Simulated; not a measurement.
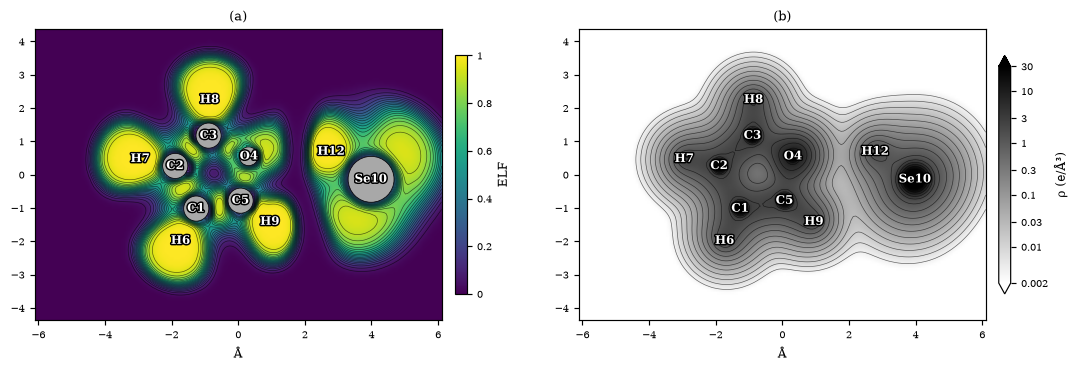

C$_{4}$H$_{4}$O···H$_{2}$Se. (a) ELF; (b) total electron density on the plane of atoms C3, C2 and H7. Grey discs cover the atomic cores in the ELF map.

Geometry: PBE0-D4/def2-TZVP.

Theory: RKS PBE0-D4/def2-TZVPPD.

```xyz
12

C     0.6804   -0.9378   -1.3555
C    -0.0445    0.0280   -2.1168
C    -0.7302    0.7724   -1.2198
O    -0.4845    0.3405    0.0383
C     0.3754   -0.7001   -0.0595
H     1.3398   -1.7057   -1.7266
H    -0.0524    0.1491   -3.1880
H    -1.4054    1.6068   -1.3108
H     0.6683   -1.1556    0.8723
Se   -0.3678    0.0510    3.7687
H     0.8011    0.9358    3.8191
H    -0.7801    0.6156    2.4785
```

### What does the map show?

Atoms in the plane: C, O, H and Se. O4···H12 (2.47 Å): the density falls to about 0.06 e/Å³ on the way; the ELF dips to about 0 between them: a weak contact between the two molecules. C–C (1.35 Å): ρ is about 2.3 e/Å³ halfway; the ELF peaks at about 0.95 between the atoms: localised, covalent bonding. C–O (1.35 Å): ρ at the midpoint is about 2.4 e/Å³, with its minimum of 2 e/Å³ about 0.5 Å from C; the ELF peaks at about 0.90 between the atoms: a shared but strongly polarised pair. C–H (1.08 Å): ρ is about 2.1 e/Å³ halfway; the ELF climbs to about 1 towards the hydrogen, as it does in any bond to H: an ordinary covalent bond to hydrogen. C–C (1.43 Å): ρ is about 2 e/Å³ halfway; the ELF peaks at about 0.95 between the atoms (localised, covalent bonding). The ELF also peaks beside Se10, away from the bonds: lone-pair regions.

Cost: the PBE0-D4/def2-TZVPPD run behind this (12 atoms in its input) needed 4.3 s of wall time on one NVIDIA H100 GPU, with 2 threads of AMD EPYC 7R13. The command was `dft run in.yaml --threads 2 --pin off --events-out ev --progress --plain --max-ram 32768MiB --backend cuda --devices 0, --max-vram 18GiB`. The host and GPU were shared, and the program was a development build.
